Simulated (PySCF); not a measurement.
# RuBr₂⁺: structure of the doublet

The task is one start of a wider search on RuBr₂⁺: the doublet, from a bent start. It is relaxed, tested by its Hessian and followed downhill if it is a saddle.

The runs use PySCF 2.14.0; PBE0, basis Ru def2-SVP with ECP28, Br def2-SVP, scalar-relativistic core potentials, no spin–orbit coupling, density fitting.

### 1 The starting structure

3 atoms, charge 1, spin multiplicity 2.

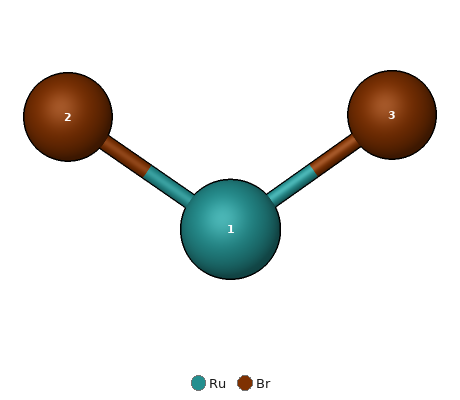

As it starts; ruthenium teal, bromine brown; atoms are numbered from 1 in the order of the file.

```xyz
3
charge 1 multiplicity 2
Ru    0.0000    0.0000   -0.8163
Br    1.9186    0.0000    0.5271
Br   -1.9186    0.0000    0.5271
```

### 2 Relaxation: bent start, doublet

The steps below are one call of a driver around PySCF. For each, scf.py gives the equivalent set-up of the SCF; relaxations use the driver's own optimiser. Before each start the driver seeks the lowest SCF state from one or more starting densities and follows internal instabilities, so scf.py alone need not reach the same state.

The program finds C2v symmetry in the start, which this walk keeps.

File scf.py:

```python
from pyscf import gto, scf, dft
mol = gto.M(atom='''
Ru     0.000000     0.000000    -0.816343
Br     1.918600    -0.000000     0.527057
Br    -1.918600     0.000000     0.527057''',
    basis={'Ru': 'def2-SVP', 'Br': 'def2-SVP'},
    ecp={'Ru': 'def2-SVP'},
    charge=1, spin=1)
mf = dft.UKS(mol, xc='PBE0')
mf.grids.atom_grid = (50, 194)
aux = {'Ru': 'def2-universal-JKFIT', 'Br': 'def2-universal-JKFIT'}
mf = mf.density_fit(auxbasis=aux)
mf.kernel()
```

Energy and gradient, step by step:

```tsv
step	energy (Eh)	change (kJ/mol)	largest symmetric gradient (Eh/bohr)
0	-5241.647850	0.00	0.02380
1	-5241.650674	-7.41	0.00734
2	-5241.650992	-8.25	0.00226
3	-5241.651012	-8.30	0.00052
4	-5241.651024	-8.33	0.00038
5	-5241.651032	-8.35	0.00017
6	-5241.651033	-8.36	0.00004
```

The walk needed 25 s of wall time on 4 threads, shared host.

Positions (Å) and forces (eV/Å) along the way:

```
step 0
Ru   0.000   0.000  -0.816   0.000   0.000   1.224
Br   1.919   0.000   0.527  -0.942   0.000  -0.612
Br  -1.919   0.000   0.527   0.942   0.000  -0.612
step 1
Ru   0.000   0.000  -0.789   0.000   0.000   0.377
Br   1.886   0.000   0.513  -0.334   0.000  -0.189
Br  -1.886   0.000   0.513   0.334   0.000  -0.189
step 3
Ru   0.000   0.000  -0.785   0.000   0.000  -0.027
Br   1.864   0.000   0.512  -0.012   0.000   0.013
Br  -1.864   0.000   0.512   0.012   0.000   0.013
step 6
Ru   0.000   0.000  -0.795   0.000   0.000   0.002
Br   1.854   0.000   0.517  -0.001   0.000  -0.001
Br  -1.854   0.000   0.517   0.001   0.000  -0.001
```

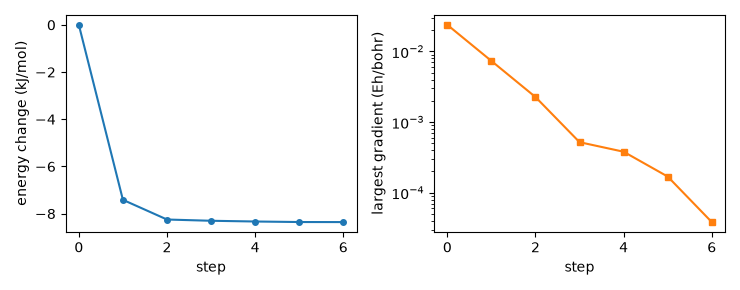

How energy and gradient fall.

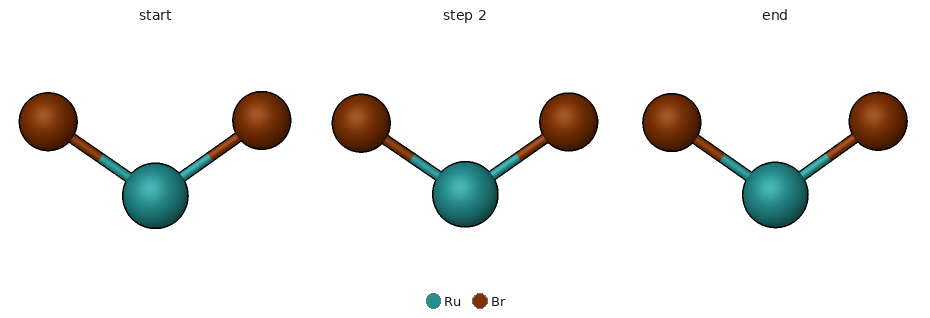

The geometry along the walk, at one scale.

End point (C2v, 6 steps, 8.4 kJ/mol gained): Ru–Br 2.271 Å (×2); Br–Ru–Br 109.4°.

### 3 Vibrations and properties at this point

The point is checked on the finer grid, and tightened if its gradient asks for it. The Hessian and the dipole derivatives come from central differences of analytic gradients, with steps of 0.01 bohr.

scf.py, as its differences from that of step 2:

```diff
@@ -3,3 +3,3 @@
-Ru     0.000000     0.000000    -0.816343
-Br     1.918600    -0.000000     0.527057
-Br    -1.918600     0.000000     0.527057''',
+Ru    -0.000000    -0.000000    -0.797106
+Br     1.853246    -0.000000     0.514648
+Br    -1.853246     0.000000     0.514648''',
@@ -10 +10 @@
-mf.grids.atom_grid = (50, 194)
+mf.grids.atom_grid = (75, 302)
```

This SCF starts from the last density.

SCF at the final geometry:

```text
init E= -5241.65117866562
[... the frontier-level lines of each cycle are left out ...]
cycle= 1 E= -5241.65117866445  delta_E= 1.16e-09  |g|= 4.82e-05  |ddm|= 8.97e-05
cycle= 2 E= -5241.65117865483  delta_E= 9.62e-09  |g|= 0.000136  |ddm|= 0.00022
cycle= 3 E= -5241.65117866554  delta_E= -1.07e-08  |g|= 2.74e-05  |ddm|= 0.000158
cycle= 4 E= -5241.65117866598  delta_E= -4.4e-10  |g|= 1.82e-06  |ddm|= 2.94e-05
cycle= 5 E= -5241.65117866603  delta_E= -5e-11  |g|= 1.03e-06  |ddm|= 3.52e-05
Extra cycle  E= -5241.65117866603  delta_E= -1.82e-12  |g|= 1.26e-06  |ddm|= 6.11e-06
converged SCF energy = -5241.65117866603  <S^2> = 1.773197  2S+1 = 2.8447826
```

The whole step took 47 s.

Geometry: C2v; Ru–Br 2.271 Å (×2); Br–Ru–Br 109.4°.

Modes, for the most abundant isotopes:

| symmetry | ω (cm⁻¹) | IR (km/mol) | μ (u) |
| --- | --- | --- | --- |
| a1 | 81 | 1.3 | 83.87 |
| a1 | 312 | 7.4 | 85.59 |
| b2 | 340 | 39.8 | 89.13 |

No imaginary mode, so this is a minimum.

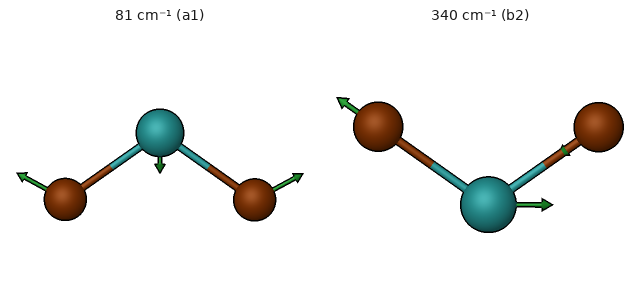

How the atoms move in 2 of the modes.

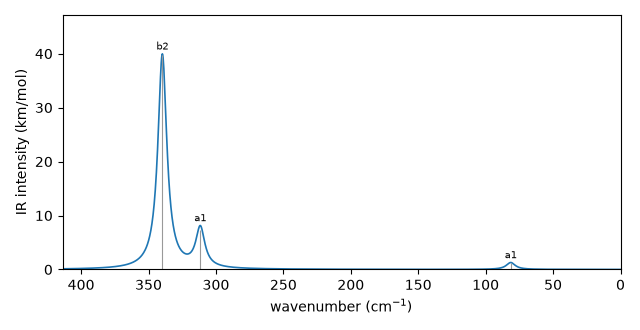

The harmonic infrared spectrum (widths in cm⁻¹). Lines are broadened to a width of 8 cm⁻¹ (Lorentzian).

Properties at this point:

* Dipole moment about the centre of mass: 2.52 D
* Highest occupied level: -13.38 eV
* Lowest empty level: -10.85 eV
* Rotational constants: 0.1582, 0.0311, 0.02599 cm⁻¹
* Zero-point energy: 4.4 kJ/mol
* Principal polarisabilities: 39.7, 52.1, 110.9 bohr³
* Principal traceless quadrupole moments about the centre of mass: -9.14, 1.38, 7.77 D Å
* Entropy at 298.15 K and 1 bar (electronic part: spin only): 326.1 J/(mol K)
* Heat capacity Cp at 298.15 K: 55.1 J/(mol K)
* Enthalpy at 298.15 K above 0 K: 13.98 kJ/mol
* Rotational symmetry number: 2
* Spin squared ⟨S²⟩: 1.773

Charges (e) and bond orders:

```
 atom  Mulliken  Löwdin  polar tensor  spin (Mulliken)  Mayer order to Ru1
  Ru1      0.61   -0.05          1.28             1.19                   –
Br2,3      0.20    0.52         -0.14            -0.09                1.57
```

Mulliken populations on Ru1 (outside its core potential): s 2.38, p 6.31, d 6.70, f 0.01.

### 4 Summary of results

| quantity | value |
| --- | --- |
| minimum | broken-symmetry (Ms = 1/2), C2v |
| geometry | Ru–Br 2.271 Å (×2); Br–Ru–Br 109.4° |
| wavenumbers (cm⁻¹) | 81 (a1), 312 (a1), 340 (b2) |
| dipole moment (centre of mass) | 2.52 D |
| highest occupied, lowest empty level (either spin) | -13.38, -10.85 eV |
| polar-tensor charge of Ru1 | +1.28 e |
| zero-point energy | 4.4 kJ/mol |
| entropy at 298.15 K | 326.1 J/(mol K) |
| ⟨S²⟩ | 1.773 |

In words: The bent start keeps its C2v symmetry and ends in a minimum. The determinant is spin-contaminated (⟨S²⟩ = 1.77 against 0.75), so it is no pure spin state. In the infrared the band at 340 cm⁻¹ (b2, stretch) leads. Only this shape and spin were tried, so other structures or states may lie lower. The determinant is spin-contaminated (⟨S²⟩ = 1.77, pure value 0.75). Take wavenumbers under 90 cm⁻¹ as rough. One determinant may miss the lowest occupation of an open d or f shell.

The search up to here took 95 s.
